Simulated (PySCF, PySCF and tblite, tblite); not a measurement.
**C5H11GeNO2: telling isomers apart by computed NMR**

Aim: see whether computed shieldings tell isomers of C5H11GeNO2 apart.

Computed with tblite 0.8.0 (tight binding) and PySCF 2.14.0 (DFT, with response routines of our own); each step states its level. Atoms count from 0 throughout.

## 1. The molecule as given

20 atoms, charge 0, multiplicity 1; geometry from: UFF geometry. This is the first candidate.

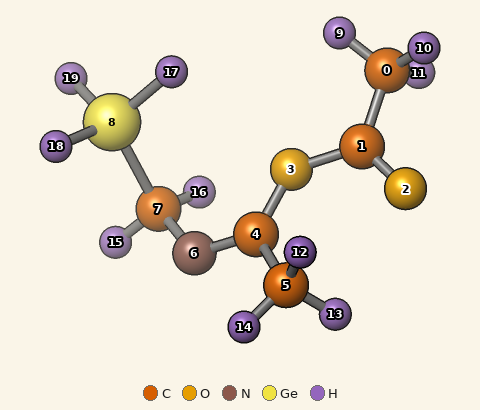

The starting geometry (carbon orange, oxygen amber, nitrogen brown, germanium yellow, hydrogen purple), atoms numbered.

## 2. GFN2-xTB relaxation, isomer A, conformer 1

The job: settings as JSON, then the geometry in Å.

```
{"job": {"xc": "GFN2-xTB", "basis": "xTB", "kind": "relax"}, "charge": 0, "multiplicity": 1}
C     -1.680900    -1.417400     2.058700
C     -1.649200    -0.937900     0.636600
O     -2.664600    -1.052200    -0.069100
O     -0.433000    -0.458400     0.119800
C     -0.237800     0.141300    -1.117400
C     -1.386100     0.540200    -2.012500
N      0.972800     0.383200    -1.543200
C      2.182600     0.063100    -0.775500
Ge     2.412300     1.308800     0.698900
H     -0.912800    -0.898700     2.660500
H     -2.686200    -1.197400     2.502700
H     -1.510200    -2.511800     2.091800
H     -2.135200     1.116100    -1.415500
H     -1.846800    -0.365400    -2.449100
H     -1.031400     1.195800    -2.840200
H      3.053900     0.147000    -1.436800
H      2.130000    -0.979500    -0.391700
H      1.219300     1.181300     1.686900
H      2.463600     2.760000     0.145900
H      3.734500     0.992500     1.446200
```

Started as:

```console
$ OMP_NUM_THREADS=1 python ens_run.py task.json out
```

This one command runs the whole study; its stages follow in the order run.

The log of the run:

```text
step      E/eV     max force
  0    -796.51562    3.154
  1    -796.71325    3.717
  2    -796.85994    0.744
  3    -796.90214    1.023
  4    -796.94392    0.525
  5    -796.97202    0.344
  6    -796.99216    0.287
  7    -797.00397    0.298
  8    -797.01876    0.281
  9    -797.02891    0.279
 10    -797.03579    0.180
 11    -797.03973    0.140
 12    -797.04253    0.127
 13    -797.04523    0.123
 14    -797.04796    0.119
 15    -797.05035    0.107
 16    -797.05251    0.127
 17    -797.05496    0.159
 18    -797.05820    0.179
 19    -797.06195    0.163
 20    -797.06523    0.154
 21    -797.06781    0.134
 22    -797.07022    0.145
 23    -797.07280    0.125
 24    -797.07542    0.143
 25    -797.07766    0.123
 26    -797.07931    0.100
 27    -797.08052    0.089
 28    -797.08149    0.089
 29    -797.08239    0.101
 30    -797.08335    0.076
 31    -797.08440    0.079
 32    -797.08546    0.074
 33    -797.08639    0.090
 34    -797.08713    0.077
 35    -797.08771    0.059
 36    -797.08817    0.050
 37    -797.08860    0.049
 38    -797.08904    0.060
 39    -797.08949    0.059
 40    -797.08989    0.044
 41    -797.09020    0.041
 42    -797.09046    0.041
 43    -797.09071    0.037
 44    -797.09071    0.037
 45    -797.09084    0.039
 46    -797.09102    0.043
 47    -797.09110    0.031
 48    -797.09125    0.048
 49    -797.09142    0.071
 50    -797.09154    0.051
 51    -797.09166    0.031
 52    -797.09180    0.049
 53    -797.09194    0.050
 54    -797.09208    0.039
 55    -797.09222    0.029
 56    -797.09237    0.044
 57    -797.09252    0.053
 58    -797.09263    0.042
 59    -797.09274    0.025
 60    -797.09284    0.030
 61    -797.09296    0.035
 62    -797.09309    0.039
 63    -797.09324    0.032
 64    -797.09337    0.026
 65    -797.09349    0.028
 66    -797.09360    0.037
 67    -797.09372    0.045
 68    -797.09386    0.044
 69    -797.09400    0.034
 70    -797.09413    0.027
 71    -797.09424    0.028
 72    -797.09435    0.031
 73    -797.09448    0.041
 74    -797.09461    0.044
 75    -797.09472    0.031
 76    -797.09483    0.027
 77    -797.09496    0.044
 78    -797.09512    0.050
 79    -797.09530    0.039
 80    -797.09544    0.027
 81    -797.09554    0.026
 82    -797.09564    0.031
 83    -797.09574    0.033
 84    -797.09583    0.025
 85    -797.09590    0.018
 86    -797.09597    0.021
 87    -797.09605    0.031
 88    -797.09612    0.027
 89    -797.09617    0.019
 90    -797.09620    0.012
 91    -797.09623    0.017
 92    -797.09627    0.020
 93    -797.09632    0.018
 94    -797.09638    0.020
 95    -797.09646    0.020
 96    -797.09655    0.026
 97    -797.09667    0.029
 98    -797.09679    0.024
 99    -797.09692    0.030
100    -797.09706    0.031
101    -797.09720    0.031
102    -797.09736    0.033
103    -797.09751    0.027
104    -797.09769    0.027
105    -797.09787    0.031
106    -797.09805    0.039
107    -797.09819    0.035
108    -797.09832    0.031
109    -797.09845    0.028
110    -797.09864    0.027
111    -797.09882    0.034
112    -797.09914    0.057
113    -797.09951    0.073
114    -797.09989    0.057
115    -797.10024    0.049
116    -797.10063    0.051
117    -797.10073    0.107
118    -797.10007    0.279
119    -797.10177    0.067
120    -797.10223    0.045
121    -797.10202    0.348
122    -797.10395    0.066
123    -797.10497    0.073
124    -797.10542    0.401
125    -797.10778    0.092
126    -797.10942    0.096
127    -797.11207    0.299
128    -797.11548    0.108
129    -797.11872    0.109
130    -797.12101    0.216
131    -797.12539    0.145
132    -797.12861    0.149
133    -797.13733    0.176
134    -797.14520    0.155
135    -797.14963    0.176
136    -797.15202    0.120
137    -797.15539    0.100
138    -797.15755    0.095
139    -797.15923    0.103
140    -797.16148    0.085
141    -797.16314    0.087
142    -797.16447    0.095
143    -797.16537    0.085
144    -797.16620    0.068
145    -797.16717    0.061
146    -797.16769    0.066
147    -797.16819    0.057
148    -797.16860    0.046
149    -797.16911    0.046
150    -797.16972    0.067
151    -797.17045    0.079
152    -797.17122    0.072
153    -797.17190    0.053
154    -797.17242    0.053
155    -797.17283    0.047
156    -797.17321    0.051
157    -797.17366    0.061
158    -797.17414    0.062
159    -797.17458    0.052
160    -797.17490    0.048
161    -797.17520    0.040
162    -797.17558    0.052
163    -797.17607    0.060
164    -797.17658    0.077
165    -797.17703    0.078
166    -797.17739    0.054
167    -797.17774    0.039
168    -797.17799    0.031
169    -797.17817    0.029
170    -797.17830    0.029
171    -797.17846    0.033
172    -797.17864    0.037
173    -797.17885    0.029
174    -797.17908    0.037
175    -797.17930    0.036
176    -797.17946    0.022
177    -797.17958    0.030
178    -797.17970    0.031
179    -797.17991    0.041
180    -797.18009    0.044
181    -797.18027    0.032
182    -797.18041    0.031
183    -797.18058    0.032
184    -797.18080    0.037
185    -797.18107    0.052
186    -797.18130    0.041
187    -797.18147    0.029
188    -797.18158    0.038
189    -797.18168    0.033
190    -797.18179    0.026
191    -797.18190    0.024
192    -797.18198    0.023
193    -797.18207    0.036
194    -797.18218    0.027
195    -797.18233    0.036
196    -797.18247    0.036
197    -797.18264    0.024
198    -797.18278    0.029
199    -797.18290    0.024
200    -797.18298    0.029
201    -797.18305    0.025
202    -797.18310    0.017
203    -797.18314    0.015
204    -797.18317    0.011
205    -797.18319    0.010
206    -797.18320    0.011
207    -797.18322    0.009
208    -797.18324    0.010
209    -797.18326    0.011
210    -797.18328    0.012
211    -797.18332    0.018
212    -797.18339    0.031
213    -797.18348    0.040
214    -797.18360    0.035
215    -797.18370    0.019
216    -797.18378    0.019
217    -797.18387    0.024
218    -797.18396    0.030
219    -797.18404    0.022
220    -797.18410    0.017
221    -797.18415    0.016
222    -797.18419    0.022
223    -797.18424    0.019
224    -797.18427    0.011
225    -797.18429    0.009
226    -797.18431    0.012
227    -797.18433    0.010
228    -797.18433    0.006
229    -797.18434    0.006
230    -797.18435    0.007
231    -797.18436    0.008
232    -797.18436    0.005
233    -797.18436    0.005
234    -797.18437    0.005
235    -797.18437    0.008
236    -797.18438    0.007
237    -797.18438    0.006
238    -797.18439    0.005
239    -797.18439    0.006
240    -797.18440    0.008
241    -797.18441    0.006
242    -797.18441    0.006
243    -797.18442    0.006
244    -797.18442    0.006
245    -797.18443    0.007
246    -797.18444    0.006
247    -797.18445    0.006
248    -797.18445    0.006
249    -797.18446    0.008
250    -797.18447    0.006
251    -797.18448    0.007
252    -797.18449    0.009
253    -797.18451    0.012
254    -797.18452    0.014
255    -797.18454    0.010
256    -797.18456    0.008
257    -797.18458    0.008
258    -797.18459    0.010
259    -797.18461    0.010
260    -797.18463    0.009
261    -797.18465    0.009
262    -797.18467    0.008
263    -797.18468    0.009
264    -797.18470    0.008
265    -797.18472    0.009
266    -797.18473    0.008
267    -797.18474    0.007
268    -797.18475    0.006
269    -797.18476    0.008
270    -797.18476    0.007
271    -797.18477    0.005
272    -797.18477    0.005
273    -797.18478    0.005
274    -797.18478    0.005
275    -797.18479    0.006
276    -797.18479    0.006
277    -797.18480    0.006
278    -797.18480    0.006
279    -797.18481    0.004
```

Relaxing gained 0.669 eV and moved the atoms by 0.72 Å on average (rms).

## 3. Shieldings, isomer A, conformer 1: wB97X-D/6-31G*

The job: settings as JSON, then the geometry in Å.

```
{"job": {"xc": "wB97X-D", "basis": "6-31G*", "kind": "nmr", "pop": true}, "charge": 0, "multiplicity": 1}
C     -1.439360    -0.854707     2.058346
C     -1.513658    -0.756769     0.560514
O     -2.411845    -1.171907    -0.115270
O     -0.402817    -0.164460     0.076807
C     -0.205326     0.189820    -1.267319
C     -1.388393     0.497936    -2.113094
N      0.957998     0.304591    -1.704275
C      2.105189     0.026000    -0.902235
Ge     2.063230     0.718573     0.963627
H     -1.111936     0.093315     2.477709
H     -2.411479    -1.136400     2.451635
H     -0.707765    -1.614857     2.326201
H     -2.041830     1.203753    -1.602526
H     -1.963017    -0.405848    -2.308495
H     -1.039409     0.922378    -3.048942
H      2.964969     0.443600    -1.432768
H      2.255520    -1.058141    -0.855319
H      1.661683    -0.303959     1.981079
H      1.172990     1.910911     1.117221
H      3.450107     1.166849     1.334069
```

The log of the run:

```text
coarse grid: 75992 points
cycle   1  E = -2478.7618227862  dE =  9.901e-01  |g| = 1.038e+00  |ddm| = 4.196e+00
cycle   2  E = -2478.6176773041  dE =  1.441e-01  |g| = 1.418e+00  |ddm| = 1.680e+00
cycle   3  E = -2478.9711650989  dE = -3.535e-01  |g| = 1.818e-01  |ddm| = 1.017e+00
cycle   4  E = -2478.9765395289  dE = -5.374e-03  |g| = 7.039e-02  |ddm| = 1.568e-01
cycle   5  E = -2478.9774534043  dE = -9.139e-04  |g| = 1.491e-02  |ddm| = 5.727e-02
cycle   6  E = -2478.9775080429  dE = -5.464e-05  |g| = 5.129e-03  |ddm| = 1.739e-02
cycle   7  E = -2478.9775153124  dE = -7.269e-06  |g| = 1.550e-03  |ddm| = 7.528e-03
final grid: 161584 points
cycle   8  E = -2478.9762833955  dE = -1.992e-06  |g| = 1.756e-03  |ddm| = 4.198e-03
cycle   9  E = -2478.9762834696  dE = -7.416e-08  |g| = 1.784e-03  |ddm| = 1.893e-03
cycle  10  E = -2478.9762838561  dE = -3.864e-07  |g| = 2.517e-04  |ddm| = 1.019e-03
cycle  11  E = -2478.9762838712  dE = -1.511e-08  |g| = 1.221e-04  |ddm| = 2.650e-04
cycle  12  E = -2478.9762838760  dE = -4.784e-09  |g| = 3.675e-05  |ddm| = 2.224e-04
cycle  13  E = -2478.9762838764  dE = -4.279e-10  |g| = 1.578e-05  |ddm| = 5.381e-05
converged SCF energy = -2478.9762838764

GIAO shielding tensors (ppm)
atom      isotropic    diamagn.    paramagn.     s11        s22        s33       span
  0 C      173.000     254.452     -81.452    150.237    170.271    198.490     48.253
  1 C       38.103     246.648    -208.545    -62.789     84.379     92.718    155.507
  2 O      -79.638     399.078    -478.717   -363.769   -174.682    299.537    663.306
  3 O       82.809     408.098    -325.288    -45.504     96.869    197.063    242.567
  4 C       53.382     250.744    -197.363    -40.435     92.771    107.809    148.244
  5 C      173.045     252.557     -79.513    155.297    170.051    193.785     38.488
  6 N       13.151     326.264    -313.113   -153.232    -55.330    248.014    401.246
  7 C      165.357     244.695     -79.338    146.251    155.683    194.137     47.886
  8 Ge    1712.352    2760.250   -1047.899   1661.693   1675.794   1799.569    137.876
  9 H       30.368      31.916      -1.548     26.384     31.632     33.089      6.705
 10 H       30.639      28.932       1.707     26.422     29.108     36.386      9.963
 11 H       30.178      31.080      -0.902     26.627     30.334     33.574      6.947
 12 H       30.694      31.320      -0.626     27.151     30.005     34.926      7.774
 13 H       29.341      30.486      -1.145     24.592     29.380     34.050      9.458
 14 H       30.505      29.501       1.004     25.960     29.864     35.692      9.732
 15 H       29.121      29.301      -0.179     23.414     28.850     35.100     11.687
 16 H       29.432      30.512      -1.080     25.497     27.862     34.938      9.441
 17 H       28.542      32.656      -4.114     21.691     24.735     39.200     17.509
 18 H       28.785      32.143      -3.359     22.382     25.034     38.938     16.556
 19 H       28.805      29.733      -0.928     21.784     23.277     41.355     19.571
```

Run time: 46 s. Hardware: 1 thread of Arm Neoverse V1, shared host; peak memory 0.85 GiB.

This run: HOMO -8.89 eV, LUMO 1.56 eV; dipole 1.56 D.

## 4. Single-point energy, isomer A, conformer 1: PBE0/def2-SVP

The job, as its differences from that of step 3:

```diff
@@ -1,2 +1,2 @@
-{"job": {"xc": "wB97X-D", "basis": "6-31G*", "kind": "nmr", "pop": true}, "charge": 0, "multiplicity": 1}
+{"job": {"xc": "PBE0", "basis": "def2-SVP", "kind": "sp"}, "charge": 0, "multiplicity": 1}
 C     -1.439360    -0.854707     2.058346
```

The log of the run:

```text
coarse grid: 75992 points
cycle   1  E = -2477.8774197444  dE =  7.102e-01  |g| = 9.875e-01  |ddm| = 4.624e+00
cycle   2  E = -2477.4524979962  dE =  4.249e-01  |g| = 1.777e+00  |ddm| = 2.375e+00
cycle   3  E = -2478.0443049362  dE = -5.918e-01  |g| = 3.277e-01  |ddm| = 1.752e+00
cycle   4  E = -2478.0639105900  dE = -1.961e-02  |g| = 8.294e-02  |ddm| = 3.089e-01
cycle   5  E = -2478.0649913261  dE = -1.081e-03  |g| = 2.982e-02  |ddm| = 7.217e-02
cycle   6  E = -2478.0651628316  dE = -1.715e-04  |g| = 4.821e-03  |ddm| = 2.449e-02
cycle   7  E = -2478.0651669295  dE = -4.098e-06  |g| = 1.785e-03  |ddm| = 5.516e-03
final grid: 161584 points
cycle   8  E = -2478.0651952318  dE =  1.425e-06  |g| = 3.285e-03  |ddm| = 5.184e-03
cycle   9  E = -2478.0651892195  dE =  6.012e-06  |g| = 6.338e-03  |ddm| = 8.121e-03
cycle  10  E = -2478.0651974134  dE = -8.194e-06  |g| = 2.441e-04  |ddm| = 5.395e-03
cycle  11  E = -2478.0651974245  dE = -1.109e-08  |g| = 5.707e-05  |ddm| = 2.497e-04
cycle  12  E = -2478.0651974251  dE = -5.925e-10  |g| = 1.138e-05  |ddm| = 5.337e-05
converged SCF energy = -2478.0651974251
```

Wall time 19 s (1 thread of Arm Neoverse V1, shared host).

In short: HOMO -7.16 eV, LUMO -0.46 eV; dipole 1.48 D.

## 5. Averages, isomer A: properties at wB97X-D/6-31G*

The job: settings as JSON, then the geometry in Å.

```
{"job": {"study": "conf", "smiles": "CC(=O)O/C(C)=N\\[CH2][GeH3]", "search": {"seed": 6702, "n_embed": 150, "ff_keep": 22, "window": 2.5, "nmax": 6, "temps": [250, 298.15, 350], "t_ref": 298.15, "order": 0.0005}, "level": {"nmr": {"xc": "wB97X-D", "basis": "6-31G*"}, "sp": {"xc": "PBE0", "basis": "def2-SVP"}}, "kind": "conf"}, "charge": 0, "multiplicity": 1}
C     -1.439360    -0.854707     2.058346
C     -1.513658    -0.756769     0.560514
O     -2.411845    -1.171907    -0.115270
O     -0.402817    -0.164460     0.076807
C     -0.205326     0.189820    -1.267319
C     -1.388393     0.497936    -2.113094
N      0.957998     0.304591    -1.704275
C      2.105189     0.026000    -0.902235
Ge     2.063230     0.718573     0.963627
H     -1.111936     0.093315     2.477709
H     -2.411479    -1.136400     2.451635
H     -0.707765    -1.614857     2.326201
H     -2.041830     1.203753    -1.602526
H     -1.963017    -0.405848    -2.308495
H     -1.039409     0.922378    -3.048942
H      2.964969     0.443600    -1.432768
H      2.255520    -1.058141    -0.855319
H      1.661683    -0.303959     1.981079
H      1.172990     1.910911     1.117221
H      3.450107     1.166849     1.334069
```

The log of the run:

```text
conformer  sym    E(xTB)   E(DFT)   G(298.15 K)  weight  dipole/D
    1     C1      0.000    0.000    0.000   1.0000    1.477

mean shielding (ppm) by class
class atoms           250 K   298.15 K      350 K
  0 C  0              173.0      173.0      173.0
  1 C  1             38.103     38.103     38.103
  2 O  2            -79.638    -79.638    -79.638
  3 O  3             82.809     82.809     82.809
  4 C  4             53.382     53.382     53.382
  5 C  5            173.045    173.045    173.045
  6 N  6             13.151     13.151     13.151
  7 C  7            165.357    165.357    165.357
  8 Ge 8           1712.352   1712.352   1712.352
  9 H  9,10,11       30.395     30.395     30.395
 10 H  12,13,14       30.18      30.18      30.18
 11 H  15,16         29.277     29.277     29.277
 12 H  17,18,19      28.711     28.711     28.711
```

The search (ETKDG and KDG, UFF, GFN2-xTB) embedded 150 structures, kept 8 distinct ones after the force field and 1 after xTB; 1 was carried on (window 2.5 kcal/mol at the search's own energies). Energies: PBE0/def2-SVP with D3(BJ).

The conformers at 298 K:

| no. | group | mirror pair | ΔE xTB | ΔE DFT | ΔG | weight (%) | μ (D) | O2–C1–O3–C4 (°) | C1–O3–C4–N6 (°) | C4–N6–C7–Ge8 (°) | A, B, C (GHz) |
| --- | --- | --- | --- | --- | --- | --- | --- | --- | --- | --- | --- |
| 1 | C1 | yes | 0.00 | 0.00 | 0.00 | 100.0 | 1.48 | 8 | -156 | -43 | 1.68, 0.77, 0.56 |

Energies in kcal/mol. ΔG holds xTB vibrations and rotation, symmetry numbers and mirror pairs.

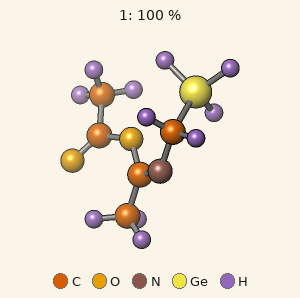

The one conformer.

Shifts against references run at the same level (13C TMS 196.9, 15N NH3 261.6, 1H TMS 32.52, 17O H2O 326.7 ppm of shielding), by class of atoms, at 298 K:

| atoms | environment | average |
| --- | --- | --- |
| C1 | ester carbonyl carbon | 158.8 |
| C4 | C=N carbon | 143.5 |
| C7 | sp3 CH2 bonded to Ge and N | 31.5 |
| C0 | methyl carbon α to a carbonyl | 23.9 |
| C5 | methyl carbon | 23.8 |
| H17, H18, H19 | hydrogen on a germanium bonded to C | 3.81 |
| H15, H16 | hydrogen on an sp3 CH2 bonded to Ge and N | 3.24 |
| H12, H13, H14 | hydrogen on a methyl carbon | 2.34 |
| H9, H10, H11 | hydrogen on a methyl carbon α to a carbonyl | 2.12 |
| O2 | ester carbonyl oxygen | 406.3 |
| O3 | ester alkoxy oxygen | 243.9 |
| N6 | imine nitrogen | 248.5 |
| Ge8 | germanium bonded to C, 3 H | 1712 (σ) |

Effective distances for nuclear Overhauser effects, ⟨r⁻⁶⟩^(−1/6) over all pairs of two classes (Å): H15···H17 3.25; H9···H17 3.40.

(Part 1 of 3 ends here.)
